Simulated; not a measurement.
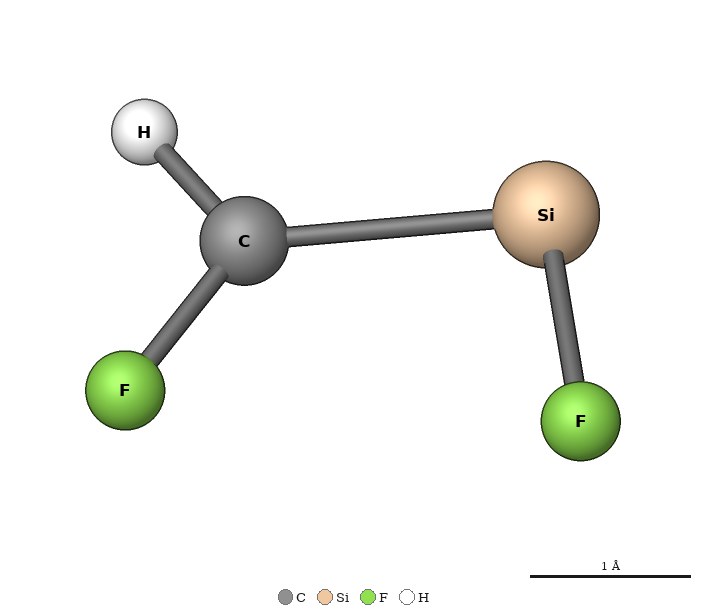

The picture shows the input geometry.

Input:

```yaml
crystal:
  periodic: [false, false, false]
  atoms:
    - {symbol: C, position_ang: [-0.205782, 0.545531, 0.377892]}
    - {symbol: Si, position_ang: [1.179014, -0.035172, -0.793719]}
    - {symbol: F, position_ang: [-1.201721, -0.222370, 0.815813]}
    - {symbol: F, position_ang: [0.661137, -1.604064, -0.964454]}
    - {symbol: H, position_ang: [-0.285524, 1.579606, 0.786301]}
basis:
  gaussian: {orbitals: def2-TZVP}
magnetization: {spin_polarized: true, initial_magnetization: 1}
hamiltonian: {xc: pbe0, dispersion: d4}
relax: {f_tol: 0.005, max_steps: 200}
```

It was started with:

```sh
dft run in.yaml --threads 2 --pin off --events-out ev --progress --plain --max-ram 4352MiB
```

What the program printed (its end):

```
mean field -14356.60550521 eV, -527.5955210599 hartree, gradient 1.5e-5 eV, S^2 0.755069; 3 other end points of the search recorded, 0 dependent functions left out
the calculation of the forces begins
reference -14356.60552870 eV, -527.5955219229 hartree; 20, 19 occupied and 116, 117 virtual orbitals, 804 factors
Total energy: -14356.67609648 eV, -527.5981152412 hartree
Atom 0 at    -0.201416     0.539694     0.372114 Å, force     0.001426    -0.000294     0.001061 eV/Å
Atom 1 at     1.160040    -0.042584    -0.783357 Å, force    -0.000508    -0.001609    -0.000060 eV/Å
Atom 2 at    -1.194445    -0.217236     0.812271 Å, force    -0.001911    -0.000379     0.000960 eV/Å
Atom 3 at     0.660559    -1.571113    -0.952245 Å, force     0.000869     0.002156    -0.000502 eV/Å
Atom 4 at    -0.277614     1.554771     0.773050 Å, force     0.000124     0.000126    -0.001459 eV/Å
Dipole moment:    -0.008912     0.376655     0.134640 e Å
```

The PBE0-D4/def2-TZVP run behind this (5 atoms in its input) took 26 s on 2 threads of Arm Neoverse V2. The host was shared, so the time is rough. The program was a development build.
